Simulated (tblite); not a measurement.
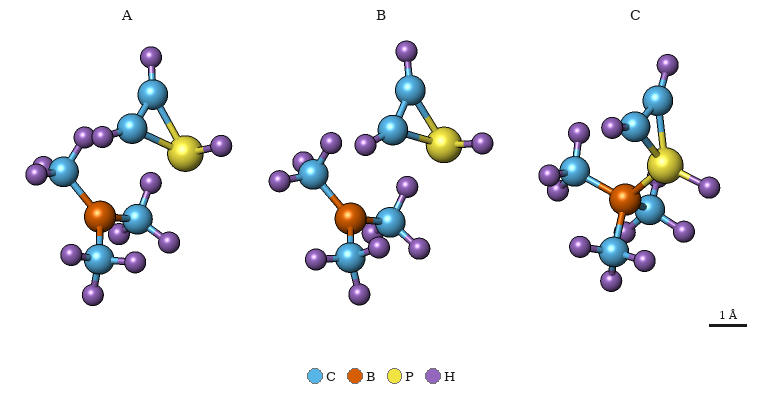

3 geometries from one relaxation of C$_{5}$H$_{12}$BP, in shuffled order. The picture is a ball-and-stick view, seen from a free direction.

The calculation used GFN2-xTB geometry optimisation, gas phase in tblite. 

Q: Put them in the order of the run, from the start to the converged end.

A: C, A, B. They are steps 0, 133, 194, at +0.977 eV, +0.039 eV relative to the last. An H atom moves most after the best rigid fit: 1.49 Å. Largest moves by element: H 1.49 Å, P 1.06 Å, B 0.89 Å, C 0.45 Å. Among the contacts that change: B–P 1.870 → 3.626 Å, C–P 2.793 → 4.020 Å, C–P 1.793 → 1.841 Å, C–H 1.110 → 1.066 Å. Bonds break: B–P (1.87 → 3.63 Å). Bond angles that change, for instance: C–P–H 118.1° → 97.4°, C–P–H 115.3° → 97.5°, C–B–C 106.7° → 120.0°. The energy falls by 0.977 eV in 194 geometry steps. The run took 1.1 s on 1 thread of Arm Neoverse V2, on a shared host.
